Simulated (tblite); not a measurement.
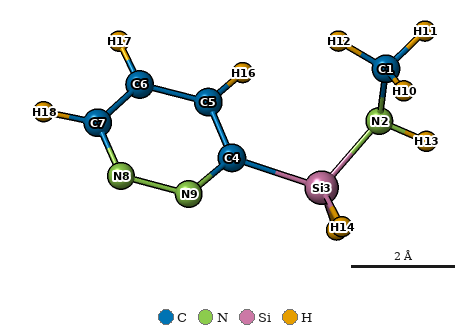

The starting structure (ball-and-stick view, seen at a tilt; atoms are numbered from 1 in the order of the input).

## Geometry relaxation, with input and output: C5H9N3Si

- system: C5H9N3Si, SMILES CN[SiH2]c1cccnn1
- method: GFN2-xTB geometry optimisation, gas phase (tblite 0.8.0)

It belongs to a series of runs on one base structure; here: ring CH replaced by N.

## Input
```
{"job": {"kind": "relax", "xc": "GFN2-xTB", "basis": "xTB"}, "charge": 0, "multiplicity": 1}
C     -2.390800     1.211700     0.439000
N     -2.226400    -0.222300     0.325200
Si    -1.155100    -0.977400    -0.789400
C      0.606100    -0.516800    -0.499400
C      1.154000    -0.367000     0.785600
C      2.493400    -0.029800     0.887500
C      3.228400     0.133700    -0.273700
N      2.691200    -0.021800    -1.487800
N      1.368400    -0.359800    -1.601500
H     -2.815300     1.637100    -0.478300
H     -3.101300     1.436300     1.250900
H     -1.460600     1.718600     0.674300
H     -3.141500    -0.652200     0.215800
H     -1.656500    -0.565300    -2.130400
H     -1.392600    -2.420200    -0.621500
H      0.548300    -0.493700     1.684600
H      2.963600     0.108400     1.863500
H      4.277800     0.386800    -0.256200
```

The first line tells a small driver script what to run in tblite; the rest is the geometry in Å.

Launched with:
```bash
OMP_NUM_THREADS=1 python <driver script> task.json out
```

## Output
```
step      E/eV     max force
  0    -700.44458    2.449
  1    -700.62789    0.554
  2    -700.64765    0.452
  3    -700.66713    0.481
  4    -700.68400    0.413
  5    -700.70218    0.332
  6    -700.71979    0.304
  7    -700.73406    0.313
  8    -700.74394    0.293
  9    -700.75148    0.236
 10    -700.75752    0.228
 11    -700.76203    0.145
 12    -700.76493    0.115
 13    -700.76675    0.093
 14    -700.76844    0.098
 15    -700.77003    0.124
 16    -700.77117    0.112
 17    -700.77197    0.074
 18    -700.77270    0.064
 19    -700.77363    0.096
 20    -700.77487    0.146
 21    -700.77626    0.143
 22    -700.77752    0.113
 23    -700.77854    0.106
 24    -700.77944    0.085
 25    -700.78038    0.111
 26    -700.78128    0.094
 27    -700.78206    0.088
 28    -700.78291    0.088
 29    -700.78419    0.105
 30    -700.78612    0.154
 31    -700.78835    0.156
 32    -700.79023    0.108
 33    -700.79148    0.075
 34    -700.79248    0.083
 35    -700.79377    0.102
 36    -700.79513    0.098
 37    -700.79629    0.095
 38    -700.79725    0.101
 39    -700.79826    0.121
 40    -700.79933    0.119
 41    -700.80063    0.067
 42    -700.80118    0.057
 43    -700.80170    0.061
 44    -700.80217    0.059
 45    -700.80262    0.051
 46    -700.80299    0.050
 47    -700.80332    0.041
 48    -700.80368    0.040
 49    -700.80404    0.042
 50    -700.80437    0.038
 51    -700.80468    0.046
 52    -700.80496    0.049
 53    -700.80530    0.043
 54    -700.80574    0.043
 55    -700.80622    0.052
 56    -700.80660    0.051
 57    -700.80700    0.039
 58    -700.80723    0.029
 59    -700.80737    0.026
 60    -700.80748    0.022
 61    -700.80763    0.033
 62    -700.80779    0.031
 63    -700.80790    0.020
 64    -700.80797    0.022
 65    -700.80803    0.022
 66    -700.80811    0.020
 67    -700.80820    0.022
 68    -700.80827    0.019
 69    -700.80831    0.015
 70    -700.80835    0.013
 71    -700.80839    0.014
 72    -700.80844    0.021
 73    -700.80850    0.022
 74    -700.80857    0.021
 75    -700.80864    0.022
 76    -700.80872    0.022
 77    -700.80879    0.023
 78    -700.80886    0.022
 79    -700.80892    0.018
 80    -700.80896    0.017
 81    -700.80899    0.016
 82    -700.80902    0.015
 83    -700.80904    0.012
 84    -700.80906    0.010
```

## Trajectory as extended XYZ (Å, eV, eV/Å), 12 of the 85 frames kept, from step=0 to step=84
```
18
Properties=species:S:1:pos:R:3:forces:R:3 step=0 energy=-700.44458
C    -2.3908    1.2117    0.4390   -0.6340   0.1570   0.1870
N    -2.2264   -0.2223    0.3252   -0.2490  -0.0880   0.3800
Si   -1.1551   -0.9774   -0.7894   -1.2700  -0.3360  -1.0850
C     0.6061   -0.5168   -0.4994    1.8110   0.4360  -0.6680
C     1.1540   -0.3670    0.7856    0.2590   0.1520   0.0770
C     2.4934   -0.0298    0.8875   -0.3000  -0.0670   0.7880
C     3.2284    0.1337   -0.2737   -0.6040  -0.2010  -1.4350
N     2.6912   -0.0218   -1.4878   -2.1330  -0.6050   0.8400
N     1.3684   -0.3598   -1.6015    1.8710   0.6260   1.4510
H    -2.8153    1.6371   -0.4783    0.1500   0.1250   0.0050
H    -3.1013    1.4363    1.2509    0.2080  -0.1080  -0.1320
H    -1.4606    1.7186    0.6743    0.1830  -0.1770  -0.1230
H    -3.1415   -0.6522    0.2158    0.1140   0.1450   0.3250
H    -1.6565   -0.5653   -2.1304    0.5030  -0.1670   0.0540
H    -1.3926   -2.4202   -0.6215    0.1190   0.1160   0.1090
H     0.5483   -0.4937    1.6846    0.0920   0.0090  -0.4020
H     2.9636    0.1084    1.8635   -0.1290  -0.0550  -0.2980
H     4.2778    0.3868   -0.2562    0.0090   0.0370  -0.0730
18
Properties=species:S:1:pos:R:3:forces:R:3 step=8 energy=-700.74394
C    -2.4091    1.2060    0.4409    0.0680   0.0640  -0.0220
N    -2.2482   -0.2300    0.3215   -0.0580   0.0310  -0.1280
Si   -1.2007   -0.9565   -0.8541   -0.0210  -0.0080  -0.1420
C     0.6088   -0.4863   -0.4953   -0.0020   0.0620   0.0720
C     1.1554   -0.3523    0.7906   -0.0750   0.0070   0.0370
C     2.4914   -0.0271    0.9197    0.0340  -0.0090  -0.1680
C     3.2015    0.1180   -0.2759   -0.1090   0.0240  -0.0130
N     2.6381   -0.0456   -1.4570   -0.0050   0.0140  -0.0640
N     1.3736   -0.3337   -1.5679    0.0730   0.0390   0.0580
H    -2.7982    1.6717   -0.4720   -0.0650  -0.0250   0.0310
H    -3.0894    1.4340    1.2648    0.1160   0.0100  -0.0370
H    -1.4375    1.6496    0.6415    0.0720   0.0570   0.0680
H    -3.1635   -0.6553    0.3613    0.0310  -0.1610   0.0510
H    -1.5155   -0.5874   -2.2532    0.1680  -0.0820   0.2260
H    -1.3634   -2.3919   -0.5917   -0.0090   0.0560  -0.0210
H     0.5140   -0.5007    1.6460    0.0120   0.0210   0.0810
H     2.9821    0.1089    1.8780   -0.1440  -0.0420  -0.1140
H     4.2518    0.3847   -0.3090   -0.0840  -0.0570   0.0840
18
Properties=species:S:1:pos:R:3:forces:R:3 step=15 energy=-700.77003
C    -2.3986    1.2084    0.4334    0.0210   0.0200   0.0180
N    -2.2577   -0.2261    0.2885    0.0400   0.0080   0.0140
Si   -1.1973   -0.9557   -0.8626   -0.0640  -0.0440  -0.0970
C     0.5934   -0.4666   -0.4871   -0.0210   0.0010  -0.0270
C     1.1342   -0.3416    0.7964   -0.0090  -0.0040  -0.0010
C     2.4711   -0.0275    0.9052    0.0200   0.0130   0.0030
C     3.1815    0.1181   -0.2848   -0.0100   0.0020   0.0130
N     2.6231   -0.0410   -1.4673   -0.0680   0.0310  -0.0120
N     1.3562   -0.3183   -1.5620    0.0040   0.0150  -0.0560
H    -2.8051    1.6900   -0.4636   -0.0070  -0.0130   0.0410
H    -3.0534    1.4377    1.2746    0.0210  -0.0140   0.0030
H    -1.4183    1.6383    0.6350    0.0260   0.0170  -0.0500
H    -3.1453   -0.6904    0.4148    0.0110   0.0080  -0.0240
H    -1.4298   -0.6074   -2.2706    0.0220  -0.0310   0.0590
H    -1.3619   -2.3847   -0.5895   -0.0160  -0.0230  -0.0070
H     0.5109   -0.4927    1.6635   -0.0500   0.0160   0.0470
H     2.9562    0.0963    1.8604    0.0330   0.0080   0.0730
H     4.2320    0.3694   -0.2959    0.0470  -0.0110   0.0040
18
Properties=species:S:1:pos:R:3:forces:R:3 step=23 energy=-700.77854
C    -2.3691    1.2080    0.4362   -0.0310  -0.0070  -0.0190
N    -2.2341   -0.2271    0.2829   -0.0010  -0.0080   0.0060
Si   -1.1999   -0.9825   -0.8743    0.0080   0.0180  -0.0350
C     0.5794   -0.4683   -0.4849    0.0230   0.0110  -0.0160
C     1.1176   -0.3320    0.7993   -0.0120  -0.0030   0.0120
C     2.4572   -0.0263    0.9123    0.0060   0.0110  -0.0120
C     3.1655    0.1229   -0.2789    0.0060  -0.0260  -0.0010
N     2.5990   -0.0007   -1.4621   -0.0100  -0.0040  -0.0160
N     1.3356   -0.2894   -1.5597    0.0170   0.0120  -0.0360
H    -2.8229    1.6872   -0.4378    0.0110  -0.0020  -0.0320
H    -3.0001    1.4274    1.2983    0.0910   0.0080   0.0530
H    -1.3848    1.6511    0.5909   -0.0350  -0.0560  -0.0160
H    -3.1245   -0.6845    0.4131   -0.0270   0.0220   0.0050
H    -1.3988   -0.6380   -2.2863   -0.0330  -0.0380   0.0310
H    -1.3848   -2.4112   -0.5992    0.0020   0.0400  -0.0050
H     0.4870   -0.4659    1.6645   -0.0300  -0.0110   0.0390
H     2.9458    0.0919    1.8684   -0.0110   0.0000   0.0210
H     4.2232    0.3437   -0.2942    0.0250   0.0330   0.0220
18
Properties=species:S:1:pos:R:3:forces:R:3 step=31 energy=-700.78835
C    -2.3312    1.1986    0.4346    0.0250   0.0040  -0.0020
N    -2.2331   -0.2365    0.2757    0.0180  -0.0080  -0.0150
Si   -1.2128   -0.9917   -0.8904    0.1540  -0.0090   0.0240
C     0.5637   -0.4507   -0.4941    0.0570   0.0100  -0.0010
C     1.0941   -0.3232    0.7971   -0.0170   0.0130  -0.0070
C     2.4358   -0.0273    0.9221   -0.0270   0.0300  -0.0190
C     3.1534    0.1280   -0.2640   -0.0100   0.0080   0.0350
N     2.5924    0.0386   -1.4528   -0.0990  -0.0260   0.0530
N     1.3274   -0.2451   -1.5597   -0.0180  -0.0400  -0.0500
H    -2.8523    1.6752   -0.4042   -0.0160   0.0340   0.0970
H    -2.8587    1.4291    1.3630    0.0270   0.0380  -0.0680
H    -1.3262    1.6168    0.4899   -0.0250  -0.0060  -0.0210
H    -3.1321   -0.6735    0.4110   -0.0550  -0.0060   0.0090
H    -1.4115   -0.7059   -2.3105   -0.0420   0.0550  -0.0390
H    -1.4019   -2.4135   -0.6063    0.0230  -0.0570   0.0400
H     0.4550   -0.4444    1.6595   -0.0100  -0.0410  -0.0040
H     2.9175    0.0893    1.8843   -0.0410  -0.0230  -0.0450
H     4.2118    0.3425   -0.2668    0.0560   0.0230   0.0130
18
Properties=species:S:1:pos:R:3:forces:R:3 step=38 energy=-700.79725
C    -2.2853    1.1867    0.4309    0.0040   0.0830   0.0130
N    -2.2317   -0.2495    0.2584   -0.0270   0.0730   0.0040
Si   -1.2126   -1.0155   -0.9051    0.0050   0.0310   0.0600
C     0.5526   -0.4388   -0.5074    0.0050  -0.0270  -0.0180
C     1.0659   -0.3100    0.7903   -0.0080  -0.0460  -0.0240
C     2.4058   -0.0137    0.9294   -0.0220  -0.0260   0.0070
C     3.1381    0.1467   -0.2467   -0.0240   0.0230   0.0260
N     2.5870    0.0660   -1.4415   -0.0360  -0.0200   0.0400
N     1.3252   -0.2246   -1.5647   -0.0100  -0.0280  -0.0170
H    -2.8913    1.6860   -0.3338    0.0340  -0.0250  -0.0190
H    -2.7064    1.4443    1.4063    0.0460  -0.0900  -0.0020
H    -1.2719    1.5818    0.3750   -0.0300   0.0210  -0.0150
H    -3.1436   -0.6597    0.4006    0.0210  -0.0150  -0.0070
H    -1.4466   -0.7401   -2.3243    0.0100   0.0220  -0.0020
H    -1.3892   -2.4347   -0.5897    0.0420  -0.0150   0.0070
H     0.4202   -0.4512    1.6454    0.0030  -0.0050  -0.0240
H     2.8758    0.0786    1.8987   -0.0070   0.0230  -0.0190
H     4.1994    0.3540   -0.2336   -0.0060   0.0230  -0.0090
18
Properties=species:S:1:pos:R:3:forces:R:3 step=46 energy=-700.80299
C    -2.2613    1.1921    0.4276    0.0010   0.0250   0.0090
N    -2.2315   -0.2432    0.2444    0.0130   0.0400   0.0090
Si   -1.2151   -1.0247   -0.9073   -0.0140   0.0120   0.0150
C     0.5476   -0.4524   -0.5187    0.0130  -0.0160  -0.0030
C     1.0505   -0.3260    0.7820   -0.0080  -0.0070   0.0070
C     2.3843   -0.0140    0.9353   -0.0060  -0.0070  -0.0060
C     3.1206    0.1598   -0.2359    0.0010   0.0090  -0.0020
N     2.5810    0.0671   -1.4349    0.0130  -0.0140  -0.0040
N     1.3242   -0.2375   -1.5716    0.0100   0.0040   0.0010
H    -2.9049    1.7014   -0.2985   -0.0090  -0.0270   0.0200
H    -2.6176    1.4301    1.4326    0.0100   0.0130  -0.0180
H    -1.2524    1.5850    0.3109   -0.0100  -0.0140   0.0180
H    -3.1441   -0.6466    0.3992    0.0170   0.0050  -0.0020
H    -1.4580   -0.7402   -2.3211    0.0030  -0.0160  -0.0470
H    -1.3512   -2.4425   -0.5712   -0.0240  -0.0260  -0.0100
H     0.3949   -0.4734    1.6271   -0.0020  -0.0160   0.0190
H     2.8461    0.0863    1.9075   -0.0080   0.0110  -0.0100
H     4.1782    0.3849   -0.2188   -0.0010   0.0250   0.0040
18
Properties=species:S:1:pos:R:3:forces:R:3 step=53 energy=-700.80530
C    -2.2375    1.1987    0.4303    0.0140  -0.0320  -0.0070
N    -2.2172   -0.2359    0.2389   -0.0080  -0.0050  -0.0070
Si   -1.2189   -1.0345   -0.9189   -0.0210   0.0020   0.0300
C     0.5437   -0.4680   -0.5276    0.0050  -0.0140   0.0040
C     1.0356   -0.3431    0.7777    0.0150   0.0200   0.0000
C     2.3643   -0.0135    0.9376    0.0060   0.0110   0.0190
C     3.1082    0.1723   -0.2266   -0.0080   0.0220  -0.0190
N     2.5786    0.0703   -1.4292    0.0310  -0.0010  -0.0230
N     1.3258   -0.2455   -1.5747    0.0040  -0.0080   0.0110
H    -2.9230    1.7037   -0.2566    0.0040   0.0250  -0.0250
H    -2.5397    1.4364    1.4517   -0.0160  -0.0120   0.0360
H    -1.2365    1.5897    0.2661    0.0240   0.0290  -0.0200
H    -3.1327   -0.6298    0.3987    0.0010  -0.0200   0.0120
H    -1.4616   -0.7670   -2.3376   -0.0020  -0.0080  -0.0110
H    -1.3544   -2.4523   -0.5730   -0.0390   0.0130  -0.0120
H     0.3775   -0.4957    1.6212    0.0140  -0.0210  -0.0240
H     2.8182    0.0991    1.9110    0.0020  -0.0010   0.0320
H     4.1610    0.4214   -0.2006   -0.0250  -0.0010   0.0030
18
Properties=species:S:1:pos:R:3:forces:R:3 step=61 energy=-700.80763
C    -2.2276    1.2066    0.4321    0.0080  -0.0310  -0.0090
N    -2.2091   -0.2274    0.2338    0.0010  -0.0060  -0.0070
Si   -1.2204   -1.0383   -0.9235   -0.0210  -0.0030   0.0110
C     0.5495   -0.4889   -0.5332   -0.0170  -0.0090  -0.0030
C     1.0350   -0.3575    0.7740    0.0010  -0.0120  -0.0120
C     2.3565   -0.0032    0.9403   -0.0050  -0.0140   0.0060
C     3.1011    0.1911   -0.2227    0.0030   0.0060   0.0050
N     2.5842    0.0606   -1.4281    0.0110   0.0060   0.0070
N     1.3358   -0.2716   -1.5782   -0.0050   0.0070   0.0140
H    -2.9249    1.7149   -0.2413    0.0030   0.0060  -0.0110
H    -2.5153    1.4356    1.4607    0.0020   0.0030   0.0030
H    -1.2309    1.6046    0.2521    0.0040  -0.0090   0.0000
H    -3.1200   -0.6259    0.4101    0.0100   0.0070   0.0040
H    -1.4622   -0.7804   -2.3450    0.0050   0.0120   0.0030
H    -1.3882   -2.4533   -0.5808   -0.0160   0.0090   0.0030
H     0.3769   -0.5349    1.6124    0.0140   0.0120  -0.0090
H     2.8027    0.1127    1.9177    0.0070   0.0120  -0.0040
H     4.1480    0.4616   -0.1920   -0.0070   0.0060  -0.0010
18
Properties=species:S:1:pos:R:3:forces:R:3 step=69 energy=-700.80831
C    -2.2175    1.2047    0.4291    0.0070  -0.0040   0.0050
N    -2.2073   -0.2285    0.2307    0.0030   0.0010   0.0030
Si   -1.2240   -1.0447   -0.9263   -0.0020   0.0040   0.0060
C     0.5493   -0.5012   -0.5357   -0.0060   0.0040   0.0060
C     1.0337   -0.3670    0.7718   -0.0030  -0.0010   0.0040
C     2.3521   -0.0033    0.9418   -0.0070   0.0090  -0.0010
C     3.0970    0.1993   -0.2194    0.0000  -0.0040  -0.0010
N     2.5821    0.0671   -1.4255   -0.0020   0.0050   0.0000
N     1.3362   -0.2740   -1.5784   -0.0020  -0.0060   0.0080
H    -2.9200    1.7178   -0.2362    0.0130  -0.0070  -0.0020
H    -2.4912    1.4349    1.4614   -0.0080   0.0050   0.0010
H    -1.2209    1.5983    0.2395    0.0040  -0.0080  -0.0100
H    -3.1167   -0.6245    0.4184    0.0040   0.0040  -0.0030
H    -1.4598   -0.7765   -2.3471    0.0020  -0.0010   0.0050
H    -1.4134   -2.4556   -0.5793    0.0040   0.0040  -0.0110
H     0.3757   -0.5423    1.6101   -0.0020  -0.0070   0.0010
H     2.7948    0.1220    1.9197   -0.0010  -0.0030  -0.0040
H     4.1411    0.4798   -0.1859   -0.0050   0.0030  -0.0070
18
Properties=species:S:1:pos:R:3:forces:R:3 step=76 energy=-700.80872
C    -2.2044    1.2020    0.4281   -0.0010   0.0110  -0.0080
N    -2.2036   -0.2315    0.2357    0.0010  -0.0010   0.0010
Si   -1.2268   -1.0475   -0.9263    0.0010  -0.0130  -0.0040
C     0.5463   -0.5089   -0.5330   -0.0060   0.0210   0.0030
C     1.0294   -0.3717    0.7744    0.0060  -0.0090   0.0020
C     2.3457   -0.0001    0.9433    0.0000   0.0080   0.0010
C     3.0889    0.2085   -0.2180    0.0010  -0.0150  -0.0030
N     2.5748    0.0723   -1.4239   -0.0020   0.0050  -0.0030
N     1.3311   -0.2767   -1.5760    0.0020  -0.0060   0.0010
H    -2.9064    1.7153   -0.2368   -0.0070   0.0030  -0.0080
H    -2.4719    1.4409    1.4602    0.0070  -0.0010  -0.0040
H    -1.2072    1.5874    0.2264    0.0110   0.0030   0.0170
H    -3.1158   -0.6214    0.4214   -0.0070   0.0020   0.0040
H    -1.4562   -0.7726   -2.3463   -0.0070   0.0040  -0.0040
H    -1.4255   -2.4579   -0.5878    0.0050  -0.0160  -0.0030
H     0.3724   -0.5528    1.6124    0.0040  -0.0030   0.0010
H     2.7888    0.1265    1.9207    0.0010   0.0000   0.0040
H     4.1317    0.4944   -0.1863   -0.0090   0.0070   0.0020
18
Properties=species:S:1:pos:R:3:forces:R:3 step=84 energy=-700.80906
C    -2.1983    1.2016    0.4255   -0.0010   0.0060  -0.0020
N    -2.2027   -0.2333    0.2398    0.0030  -0.0010   0.0040
Si   -1.2294   -1.0509   -0.9245    0.0030  -0.0020  -0.0030
C     0.5439   -0.5130   -0.5289    0.0020  -0.0010   0.0000
C     1.0303   -0.3771    0.7775    0.0000  -0.0060   0.0020
C     2.3449    0.0020    0.9440   -0.0010  -0.0030  -0.0030
C     3.0847    0.2127   -0.2190   -0.0020   0.0070  -0.0010
N     2.5698    0.0711   -1.4239   -0.0010   0.0060  -0.0010
N     1.3267   -0.2814   -1.5735    0.0030  -0.0010   0.0000
H    -2.8908    1.7138   -0.2504    0.0030   0.0090   0.0020
H    -2.4753    1.4467    1.4536   -0.0030  -0.0040  -0.0060
H    -1.1966    1.5821    0.2351    0.0020  -0.0060   0.0030
H    -3.1174   -0.6178    0.4248   -0.0020   0.0010   0.0010
H    -1.4592   -0.7623   -2.3422   -0.0050  -0.0060  -0.0010
H    -1.4305   -2.4642   -0.5978    0.0030   0.0020   0.0020
H     0.3772   -0.5637    1.6171   -0.0030   0.0000   0.0020
H     2.7896    0.1307    1.9206   -0.0030   0.0000  -0.0010
H     4.1243    0.5094   -0.1893    0.0010  -0.0030   0.0010
```

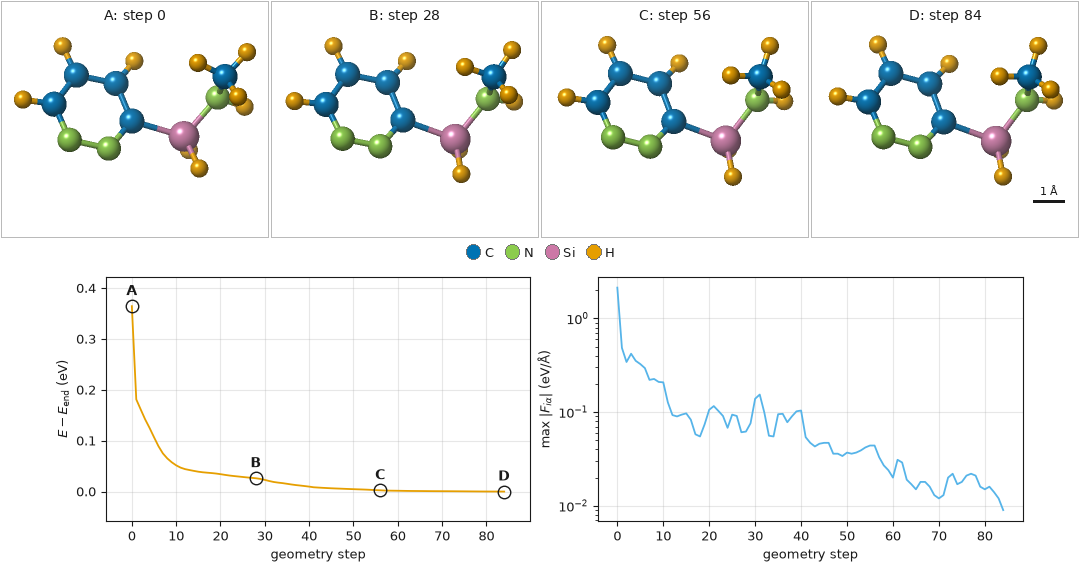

Frames of the relaxation (ball-and-stick view, seen at a tilt) above the curves, on which the letters mark them (steps are counted from 0).

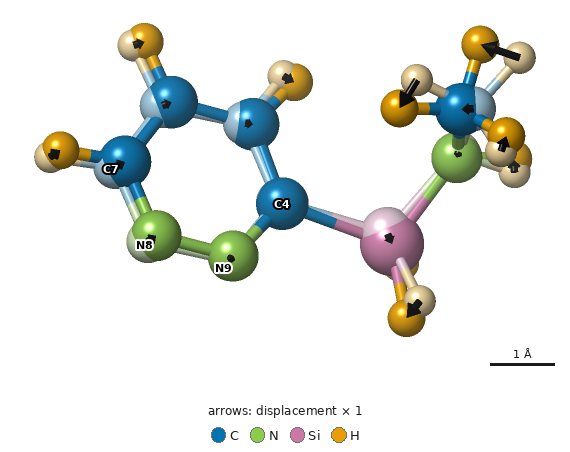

Start (faint) and end (solid) with the displacements as black arrows, at true length (ball-and-stick view, seen at a tilt). The two geometries are laid on each other by the best rigid fit. The energy falls by 0.364 eV in 84 geometry steps. The largest force component goes from 2.1 to 0.009 eV/Å. H11 moves most after the best rigid fit: 0.66 Å. Largest moves by element: H 0.66 Å, C 0.19 Å, Si 0.17 Å, N 0.16 Å. Among the contacts that change: N8–N9 1.370 → 1.301 Å, Si3–C4 1.843 → 1.895 Å, Si3–H14 1.490 → 1.465 Å, C4–N9 1.349 → 1.326 Å. Among the angles that change: N2–Si3–H14 104.6° → 118.1°, Si3–N2–H13 107.8° → 117.1°, N2–Si3–C4 112.5° → 104.6°. (Atoms are counted from 1 in the order of the input.)

## Results in brief

| quantity | value |
| --- | --- |
| outcome | converged |
| total energy | −700.8091 eV |
| hardware | 1 CPU thread, shared host |
| wall time | 1.1 s |
| peak memory | 0.18 GiB |

Hardware used: one thread of Arm Neoverse N1. The machine was shared with other jobs.
